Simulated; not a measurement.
# B on Rh(111): change of the work function, part 2 of 4

Wanted: Δφ(θ) for B/Rh(111), starting from the fcc site.

Plane-wave DFT, PBE, built-in PAW.

So far, work function, upper face (eV): step 2 (the clean slab) 5.17.

## Step 3: The covered slab, k-mesh 4×4×1, coverage 0.111 ML

System of this step: BRh36 (B/Rh(111)). The cell holds 37 atoms: 36 Rh and 1 B. Cell: a = 8.061 Å, b = 8.061 Å, c = 26.309 Å, α = 90.0°, β = 90.0°, γ = 60.0°. Vacuum lies along c.

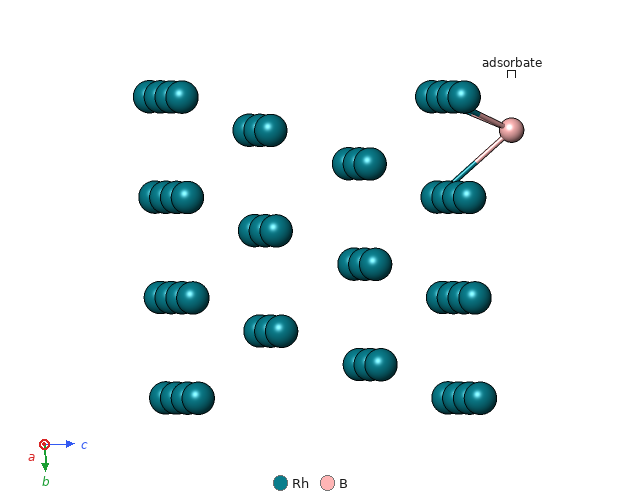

The cell of this step (rhodium blue, boron pink). Bonds to atoms that aren't drawn are left out. Some periodic images of atoms are drawn too.

The clean slab as it ended is repeated in the plane and the adsorbate is set on one face; the cell's size fixes the coverage, and the k-mesh shrinks with it to keep the sampling density about even. Adsorbate and upper layers relax, since the dipole depends on the height.

input.yaml reads:

```yaml
crystal:
  lattice:
    - [8.0610173054, -1.0e-10, 0.0]
    - [4.0305086528, 6.9810457668, 0.0]
    - [0.0, 0.0, 26.3093179413]
  atoms:
    - { symbol: Rh, position: [0.0, 0.0, 0.3420841247] }
    - { symbol: Rh, position: [0.1111111111, 0.1111111111, 0.4254740107] }
    - { symbol: Rh, position: [0.2222222222, 0.2222222222, 0.508720449] }
    - { symbol: Rh, position: [0.0, 0.0, 0.5919503694] }
    - { symbol: Rh, position: [0.0, 0.3333333333, 0.3420841247] }
    - { symbol: Rh, position: [0.1111111111, 0.4444444444, 0.4254740107] }
    - { symbol: Rh, position: [0.2222222222, 0.5555555556, 0.508720449] }
    - { symbol: Rh, position: [0.0, 0.3333333333, 0.5919503694] }
    - { symbol: Rh, position: [0.0, 0.6666666667, 0.3420841247] }
    - { symbol: Rh, position: [0.1111111111, 0.7777777778, 0.4254740107] }
    - { symbol: Rh, position: [0.2222222222, 0.8888888889, 0.508720449] }
    - { symbol: Rh, position: [0.0, 0.6666666667, 0.5919503694] }
    - { symbol: Rh, position: [0.3333333333, 0.0, 0.3420841247] }
    - { symbol: Rh, position: [0.4444444444, 0.1111111111, 0.4254740107] }
    - { symbol: Rh, position: [0.5555555556, 0.2222222222, 0.508720449] }
    - { symbol: Rh, position: [0.3333333333, 0.0, 0.5919503694] }
    - { symbol: Rh, position: [0.3333333333, 0.3333333333, 0.3420841247] }
    - { symbol: Rh, position: [0.4444444444, 0.4444444444, 0.4254740107] }
    - { symbol: Rh, position: [0.5555555556, 0.5555555556, 0.508720449] }
    - { symbol: Rh, position: [0.3333333333, 0.3333333333, 0.5919503694] }
    - { symbol: Rh, position: [0.3333333333, 0.6666666667, 0.3420841247] }
    - { symbol: Rh, position: [0.4444444444, 0.7777777778, 0.4254740107] }
    - { symbol: Rh, position: [0.5555555556, 0.8888888889, 0.508720449] }
    - { symbol: Rh, position: [0.3333333333, 0.6666666667, 0.5919503694] }
    - { symbol: Rh, position: [0.6666666667, 0.0, 0.3420841247] }
    - { symbol: Rh, position: [0.7777777778, 0.1111111111, 0.4254740107] }
    - { symbol: Rh, position: [0.8888888889, 0.2222222222, 0.508720449] }
    - { symbol: Rh, position: [0.6666666667, 0.0, 0.5919503694] }
    - { symbol: Rh, position: [0.6666666667, 0.3333333333, 0.3420841247] }
    - { symbol: Rh, position: [0.7777777778, 0.4444444444, 0.4254740107] }
    - { symbol: Rh, position: [0.8888888889, 0.5555555556, 0.508720449] }
    - { symbol: Rh, position: [0.6666666667, 0.3333333333, 0.5919503694] }
    - { symbol: Rh, position: [0.6666666667, 0.6666666667, 0.3420841247] }
    - { symbol: Rh, position: [0.7777777778, 0.7777777778, 0.4254740107] }
    - { symbol: Rh, position: [0.8888888889, 0.8888888889, 0.508720449] }
    - { symbol: Rh, position: [0.6666666667, 0.6666666667, 0.5919503694] }
    - { symbol: B, position: [0.1111111111, 0.1111111111, 0.6579158753] }
kpoints:
  mp_grid: { grid: [4, 4, 1] }
hamiltonian:
  xc: pbe
scf:
  occupations: { method: fermi_dirac, width: 0.1 }
  convergence: { dr2_threshold: 1.0e-08 }
efield:
  axis: 3
  dipole_correction: true
  ramp_position: 0.97
  ramp_width: 0.06
relax:
  f_tol: 0.02
  max_steps: 60
  constraints:
    - { sites: [0, 1, 4, 5, 8, 9, 12, 13, 16, 17, 20, 21, 24, 25, 28, 29, 32, 33] }
output:
  write_potential: true
  write_density: true
  volumetric_format: npy
```

The run is started by

```console
$ dft run input.yaml --threads 4 --pin off --max-ram 16384MiB --backend cpu --events-out ev --progress --plain --runs-dir out
```

Numbers of over 12 decimals in the logs are rounded to 6 here.

The log of the run:

```text
[...]
Crystal: 37 atoms, lattice volume = 1480.539 Å³
Basis set: ecut = 420 eV, 29025 PW (Γ), exchange–correlation on 108×108×360 points (8 copies of the dense FFT grid, shifted against one another)
Bands: 369, of which v1, the nominal top of the filled ones, is band 308 counted from 1 (307 counted from 0)
Symmetry: 6 space group operations
[...]
k-points: 4 of 16 (time reversal used)
[...]
SCF iter   1: F=—  HF=-230644.892687 eV  |F-HF|=—  |Δ(HF+E_count)|=         —  Δρ=4.15e-3  dr2=5.77e-1  ethr=1.77e-3  p=-0.071 e·Å  D=-8.65e-3 V/Å  ΔV_dip=0.23 eV  dr2_dipole=1.09e-1  V_vac-E_F(+/−)=5.22/4.99 eV  ⟨swp⟩=7.8  Hψ=6479  notcnv=0  defer=40
[...]
SCF iter  10: F=-230644.891199 eV  HF=-230644.891199 eV  |F-HF|=5.53e-8  |Δ(HF+E_count)|=   7.68e-8  Δρ=3.68e-7  dr2=3.13e-9  ethr=1.63e-12  p=-0.055 e·Å  D=-6.78e-3 V/Å  ΔV_dip=0.18 eV  dr2_dipole=1.14e-11  V_vac-E_F(+/−)=5.33/5.16 eV  ⟨swp⟩=9.8  Hψ=10241  notcnv=0
SCF 1 converged in 10 iterations: F = -230644.891199 eV  dr2 = 3.13e-9
[...]
relax step   1: F+E_penalty+E_count = -230644.89119920 eV  Δ(F+E_penalty+E_count) = +0.000e0 eV  max|allowed force component| = 3.649e0 eV/Å  Δτ_max = 0.0000 Å  (10 SCF iters, accepted)
[...]
SCF iter  10: F=-230645.835314 eV  HF=-230645.835314 eV  |F-HF|=1.08e-7  |Δ(HF+E_count)|=   2.98e-7  Δρ=6.45e-7  dr2=7.33e-9  ethr=1.63e-12  p=-0.046 e·Å  D=-5.57e-3 V/Å  ΔV_dip=0.15 eV  dr2_dipole=2.11e-10  V_vac-E_F(+/−)=5.30/5.16 eV  ⟨swp⟩=7.8  Hψ=10690  notcnv=0
SCF 2 converged in 10 iterations: F = -230645.835314 eV  dr2 = 7.33e-9
[...]
relax step   2: F+E_penalty+E_count = -230645.83531423 eV  Δ(F+E_penalty+E_count) = -9.441e-1 eV  max|allowed force component| = 2.642e0 eV/Å  Δτ_max = 0.1982 Å  (10 SCF iters, accepted)
SCF iter   1: F=—  HF=-230646.322355 eV  |F-HF|=—  |Δ(HF+E_count)|=         —  Δρ=5.08e-3  dr2=1.28e0  ethr=2.06e-3  p=-0.046 e·Å  D=-5.57e-3 V/Å  ΔV_dip=0.15 eV  dr2_dipole=2.73e-1  V_vac-E_F(+/−)=5.31/5.17 eV  ⟨swp⟩=4.2  Hψ=2902  notcnv=0  defer=71
[...]
SCF iter  11: F=-230646.224766 eV  HF=-230646.224766 eV  |F-HF|=3.78e-8  |Δ(HF+E_count)|=   1.36e-7  Δρ=3.10e-7  dr2=2.43e-9  ethr=1.63e-12  p=-0.042 e·Å  D=-5.11e-3 V/Å  ΔV_dip=0.13 eV  dr2_dipole=6.39e-11  V_vac-E_F(+/−)=5.30/5.16 eV  ⟨swp⟩=9.0  Hψ=9753  notcnv=0
SCF 3 converged in 11 iterations: F = -230646.224766 eV  dr2 = 2.43e-9
[...]
relax step   3: F+E_penalty+E_count = -230646.22476616 eV  Δ(F+E_penalty+E_count) = -3.895e-1 eV  max|allowed force component| = 6.045e-1 eV/Å  Δτ_max = 0.1949 Å  (11 SCF iters, accepted)
[...]
relax step   4: F+E_penalty+E_count = -230646.28033793 eV  Δ(F+E_penalty+E_count) = -5.557e-2 eV  max|allowed force component| = 1.479e-1 eV/Å  Δτ_max = 0.0916 Å  (9 SCF iters, accepted)
SCF iter   1: F=—  HF=-230646.281533 eV  |F-HF|=—  |Δ(HF+E_count)|=         —  Δρ=8.24e-4  dr2=4.16e-2  ethr=5.22e-6  p=-0.039 e·Å  D=-4.74e-3 V/Å  ΔV_dip=0.12 eV  dr2_dipole=1.31e-2  V_vac-E_F(+/−)=5.29/5.17 eV  ⟨swp⟩=2.8  Hψ=2648  notcnv=0  defer=72
[...]
SCF iter   8: F=-230646.282374 eV  HF=-230646.282374 eV  |F-HF|=8.29e-8  |Δ(HF+E_count)|=   2.24e-7  Δρ=6.33e-7  dr2=6.54e-9  ethr=1.63e-12  p=-0.039 e·Å  D=-4.73e-3 V/Å  ΔV_dip=0.12 eV  dr2_dipole=3.25e-11  V_vac-E_F(+/−)=5.29/5.16 eV  ⟨swp⟩=9.5  Hψ=10018  notcnv=0
SCF 5 converged in 8 iterations: F = -230646.282374 eV  dr2 = 6.54e-9
relax step   5: F+E_penalty+E_count = -230646.28237428 eV  Δ(F+E_penalty+E_count) = -2.036e-3 eV  max|allowed force component| = 1.896e-2 eV/Å  Δτ_max = 0.0088 Å  (8 SCF iters, accepted)
NSCF: frozen V_eff on 4 k-points
[...]
SCF converged after 8 iterations
Free energy (F): -230646.282374 eV
[...]
Internal energy: -230644.368759 eV  (E = F + TS)
E sigma→0 (E₀):  -230645.325567 eV
Entropy (-TS):   -1.913615 eV (-51.719 meV/atom)
Fermi energy:    4.081099 eV
Dipole field:    D = -0.004727 V/Å  (p = -0.038680 e·Å, saw-weighted, corrected)
Work function:   Φ+ = 5.2885 eV   Φ− = 5.1641 eV
[...]
--- Forces (eV/Å), atoms counted from 1 ---
  atom   1  Rh     0.01606386     0.00927447     0.04670418
  atom   2  Rh    -0.00000000     0.00000000     0.07633734
  atom   3  Rh     0.00815747     0.00470972    -0.00133128
  atom   4  Rh    -0.00250032    -0.00144356    -0.00591780
  atom   5  Rh    -0.00000000    -0.01854894     0.04670418
  atom   6  Rh    -0.01092468    -0.04199315     0.00789488
  atom   7  Rh    -0.00575197     0.00332090     0.00311147
  atom   8  Rh     0.00000000     0.00288712    -0.00591780
  atom   9  Rh     0.01534461    -0.00885921     0.10744413
  atom  10  Rh     0.03090479     0.03045762     0.00789488
  atom  11  Rh    -0.00000000    -0.00941944    -0.00133128
  atom  12  Rh     0.00225555    -0.00130224    -0.01896430
  atom  13  Rh    -0.01606386     0.00927447     0.04670418
  atom  14  Rh    -0.04182947     0.01153553     0.00789488
  atom  15  Rh    -0.00000000    -0.00664180     0.00311147
  atom  16  Rh     0.00250032    -0.00144356    -0.00591780
  atom  17  Rh     0.01447595     0.00835769    -0.00165473
  atom  18  Rh    -0.00000000     0.00000000    -0.01712553
  atom  19  Rh     0.00575197     0.00332090     0.00311147
  atom  20  Rh    -0.00040755    -0.00023530    -0.01490269
  atom  21  Rh    -0.00000000    -0.01671538    -0.00165473
  atom  22  Rh    -0.03090479     0.03045762     0.00789488
  atom  23  Rh     0.01601844    -0.00924825     0.01127901
  atom  24  Rh     0.00000000     0.00047060    -0.01490269
  atom  25  Rh     0.00000000     0.01771843     0.10744413
  atom  26  Rh     0.04182947     0.01153553     0.00789488
  atom  27  Rh    -0.00815747     0.00470972    -0.00133128
  atom  28  Rh     0.00000000     0.00260448    -0.01896430
  atom  29  Rh    -0.01447595     0.00835769    -0.00165473
  atom  30  Rh     0.01092468    -0.04199315     0.00789488
  atom  31  Rh     0.00000000     0.01849650     0.01127901
  atom  32  Rh     0.00040755    -0.00023530    -0.01490269
  atom  33  Rh    -0.01534461    -0.00885921     0.10744413
  atom  34  Rh    -0.00000000     0.00000000    -0.49362220
  atom  35  Rh    -0.01601844    -0.00924825     0.01127901
  atom  36  Rh    -0.00225555    -0.00130224    -0.01896430
  atom  37  B      0.00000000    -0.00000000     0.00978757
  max |Σ_I F_I| component: 5.05e-5 eV/Å
--- Band table (eV) ---
  k-point 0: bands = [... 304 lower, 3.9800, 3.9968, 4.0325, 4.0325, 4.0376, 4.0524, 4.0524, 4.0574, ... 57 higher]
  k-point 1: bands = [... 304 lower, 3.9817, 4.0240, 4.0624, 4.0872, 4.1179, 4.1697, 4.1800, 4.2000, ... 57 higher]
  k-point 2: bands = [... 304 lower, 3.9610, 4.0626, 4.0798, 4.1472, 4.2015, 4.2307, 4.2329, 4.2595, ... 57 higher]
  k-point 3: bands = [... 304 lower, 4.0128, 4.0847, 4.1055, 4.1714, 4.2005, 4.2161, 4.2520, 4.2954, ... 57 higher]
--- Relaxed structure (5 steps of the walk, 5 accepted, 0 SCFs on fresh bases) ---
  F+E_penalty+E_count = -230646.28237428 eV   max|allowed force component| = 1.896e-2 eV/Å
  atoms:
    - { symbol: Rh, position: [1.1111113280699722e-11, 1.1111113280699722e-11, 0.342084] }
    - { symbol: Rh, position: [0.111111, 0.111111, 0.425474] }
    - { symbol: Rh, position: [0.221641, 0.221641, 0.509188] }
    - { symbol: Rh, position: [-0.00468886, -0.00468886, 0.596128] }
    - { symbol: Rh, position: [1.1111112030448567e-11, 0.333333, 0.342084] }
    - { symbol: Rh, position: [0.111111, 0.444444, 0.425474] }
    - { symbol: Rh, position: [0.221904, 0.555715, 0.508753] }
    - { symbol: Rh, position: [-0.00468886, 0.342711, 0.596128] }
    - { symbol: Rh, position: [-2.2222224060897133e-11, 0.666667, 0.342084] }
    - { symbol: Rh, position: [0.111111, 0.777778, 0.425474] }
    - { symbol: Rh, position: [0.221641, 0.890051, 0.509188] }
    - { symbol: Rh, position: [0.000731259, 0.666301, 0.591655] }
    - { symbol: Rh, position: [0.333333, 1.111111328069972e-11, 0.342084] }
    - { symbol: Rh, position: [0.444444, 0.111111, 0.425474] }
    - { symbol: Rh, position: [0.555715, 0.221904, 0.508753] }
    - { symbol: Rh, position: [0.342711, -0.00468886, 0.596128] }
    - { symbol: Rh, position: [0.333333, 0.333333, 0.342084] }
    - { symbol: Rh, position: [0.444444, 0.444444, 0.425474] }
    - { symbol: Rh, position: [0.555715, 0.555715, 0.508753] }
    - { symbol: Rh, position: [0.335150, 0.335150, 0.592150] }
    - { symbol: Rh, position: [0.333333, 0.666667, 0.342084] }
    - { symbol: Rh, position: [0.444444, 0.777778, 0.425474] }
    - { symbol: Rh, position: [0.555935, 0.888699, 0.508323] }
    - { symbol: Rh, position: [0.335150, 0.663034, 0.592150] }
    - { symbol: Rh, position: [0.666667, -2.2222204306928902e-11, 0.342084] }
    - { symbol: Rh, position: [0.777778, 0.111111, 0.425474] }
    - { symbol: Rh, position: [0.890051, 0.221641, 0.509188] }
    - { symbol: Rh, position: [0.666301, 0.000731259, 0.591655] }
    - { symbol: Rh, position: [0.666667, 0.333333, 0.342084] }
    - { symbol: Rh, position: [0.777778, 0.444444, 0.425474] }
    - { symbol: Rh, position: [0.888699, 0.555935, 0.508323] }
    - { symbol: Rh, position: [0.663034, 0.335150, 0.592150] }
    - { symbol: Rh, position: [0.666667, 0.666667, 0.342084] }
    - { symbol: Rh, position: [0.777778, 0.777778, 0.425474] }
    - { symbol: Rh, position: [0.888699, 0.888699, 0.508323] }
    - { symbol: Rh, position: [0.666301, 0.666301, 0.591655] }
    - { symbol: B, position: [0.111111, 0.111111, 0.639189] }
```

It took 24 min on 4 threads of AMD EPYC 7571, shared host; peak memory 9.3 GiB.

Step by step:

| step | energy less that of the first step (eV) | largest force component (eV/Å) |
| --- | --- | --- |
| 1 | 0.0000 | 3.6485 |
| 2 | -0.9441 | 2.6416 |
| 3 | -1.3336 | 0.6045 |
| 4 | -1.3891 | 0.1479 |
| 5 | -1.3912 | 0.0190 |

Forces are held to the 6 operations that the run works with; a distortion that breaks them can't arise in this run.

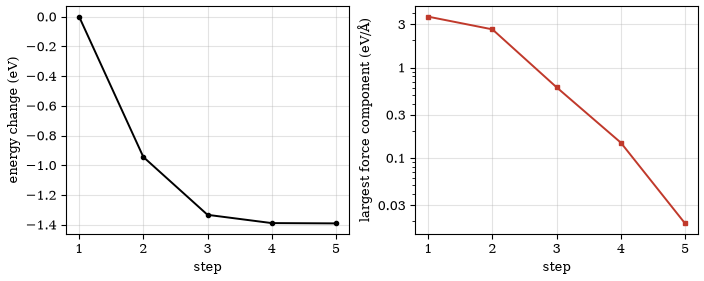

Energy and largest force along the relaxation.

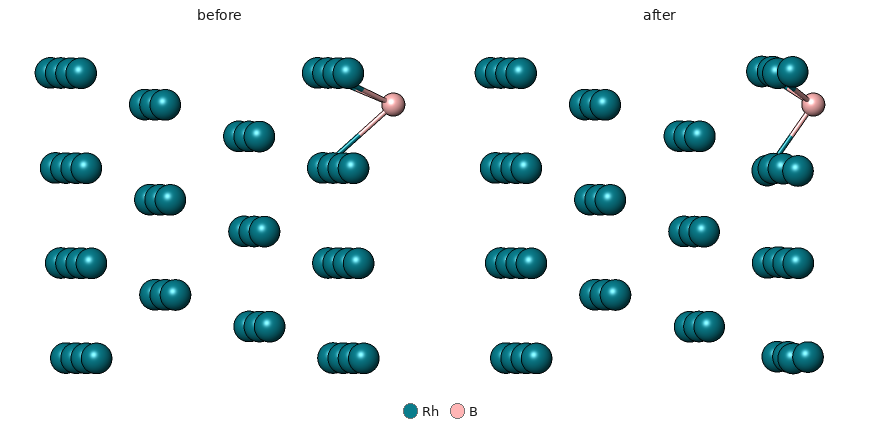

The structure before and after the relaxation, drawn at the same scale. Bonds to atoms that aren't drawn are left out.

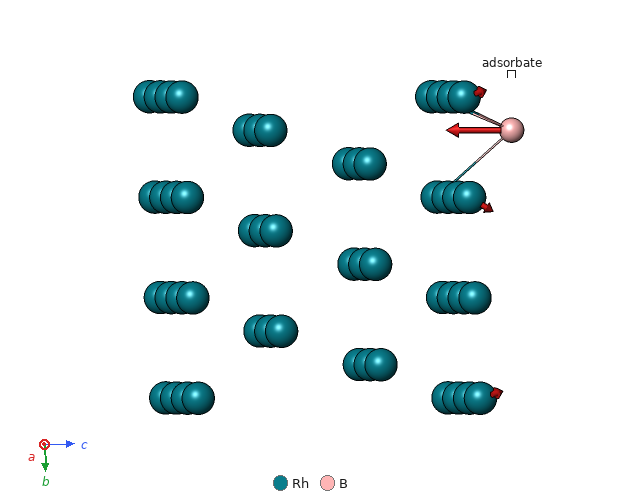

Displacements in the relaxation, exaggerated; the longest in the cell stands for 0.49 Å. Bonds to atoms that aren't drawn are left out. Some periodic images of atoms are drawn too.

The atoms that moved most (Å):

| atom | dx | dy | dz | length |
| --- | --- | --- | --- | --- |
| B37 | 0.000 | 0.000 | -0.493 | 0.493 |
| Rh8 | 0.000 | 0.065 | 0.110 | 0.128 |
| Rh16 | 0.057 | -0.033 | 0.110 | 0.128 |
| Rh4 | -0.057 | -0.033 | 0.110 | 0.128 |
| Rh24 | 0.000 | -0.025 | 0.005 | 0.026 |
| Rh20 | 0.022 | 0.013 | 0.005 | 0.026 |
| Rh32 | -0.022 | 0.013 | 0.005 | 0.026 |
| Rh27 | 0.007 | -0.004 | 0.012 | 0.015 |

The relaxed structure:

```xyz
37
Lattice="8.0610 0.0000 0.0000 4.0305 6.9810 0.0000 0.0000 0.0000 26.3093" Properties=species:S:1:pos:R:3
Rh    0.0000    0.0000    9.0000
Rh    1.3435    0.7757   11.1939
Rh    2.6800    1.5473   13.3964
Rh   -0.0567   -0.0327   15.6837
Rh    1.3435    2.3270    9.0000
Rh    2.6870    3.1027   11.1939
Rh    4.0286    3.8795   13.3849
Rh    1.3435    2.3925   15.6837
Rh    2.6870    4.6540    9.0000
Rh    4.0305    5.4297   11.1939
Rh    5.3740    6.2135   13.3964
Rh    2.6914    4.6515   15.5660
Rh    2.6870    0.0000    9.0000
Rh    4.0305    0.7757   11.1939
Rh    5.3740    1.5491   13.3849
Rh    2.7437   -0.0327   15.6837
Rh    4.0305    2.3270    9.0000
Rh    5.3740    3.1027   11.1939
Rh    6.7194    3.8795   13.3849
Rh    4.0525    2.3397   15.5791
Rh    5.3740    4.6540    9.0000
Rh    6.7175    5.4297   11.1939
Rh    8.0633    6.2041   13.3736
Rh    5.3740    4.6287   15.5791
Rh    5.3740    0.0000    9.0000
Rh    6.7175    0.7757   11.1939
Rh    8.0680    1.5473   13.3964
Rh    5.3740    0.0051   15.5660
Rh    6.7175    2.3270    9.0000
Rh    8.0610    3.1027   11.1939
Rh    9.4045    3.8810   13.3736
Rh    6.6955    2.3397   15.5791
Rh    8.0610    4.6540    9.0000
Rh    9.4045    5.4297   11.1939
Rh   10.7457    6.2041   13.3736
Rh    8.0566    4.6515   15.5660
B     1.3435    0.7757   16.8166
```

Numbers from this step:

```yaml
energy_at_zero_smearing: -230645.3256 eV
work_function_upper_face: 5.288 eV
work_function_lower_face: 5.164 eV
dipole_along_the_normal: -0.03868 e·Å
step_between_the_vacuum_levels: 0.1244 eV
```

Running mean over 2.194 Å of the planar mean; the ramp of the sawtooth is left out. The electron's electrostatic potential energy less the Fermi level by z:

| z (Å) | electron's electrostatic potential energy less the Fermi level (eV) |
| --- | --- |
| 4 | 5.16 |
| 6 | 5.09 |
| 8 | -5.57 |
| 10 | -13.1 |
| 12 | -13.3 |
| 14 | -12.9 |
| 16 | -12.1 |
| 18 | 4.60 |
| 20 | 5.29 |
| 22 | 5.29 |

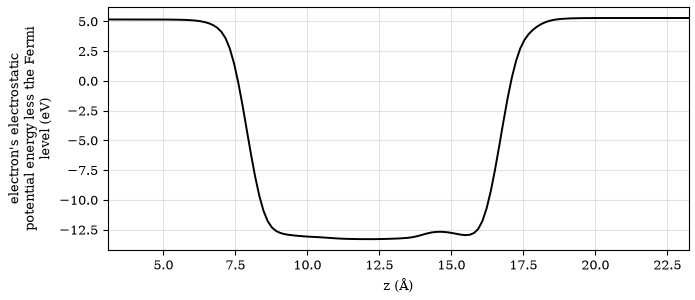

Electron's electrostatic potential energy less the Fermi level, plotted against z.

The relaxation took 5 steps and lowered the energy by 1.4 eV; the largest force on the free atoms ends at 0.019 eV/Å.

The covered face has 5.29 eV, +0.12 eV against the clean one; the bare back face has moved by -0.01 eV, a measure of how thin the slab is.

(Part 2 of 4 ends here.)

[Logs are printed without paths, hosts, clocks, repeated set-up lines and the standing remarks that a program may print on its own settings, such as how far it seeks lower states.]

[Hosts, paths, dates, database ids (printed as entryN), source tags and the programs' standing remarks are cut or masked in the printed files.]

[Maps of the electrostatic potential energy from the program leave out the sawtooth potential of an applied field or a dipole correction, so their vacuum need not be flat; planar profiles and work functions include it.]
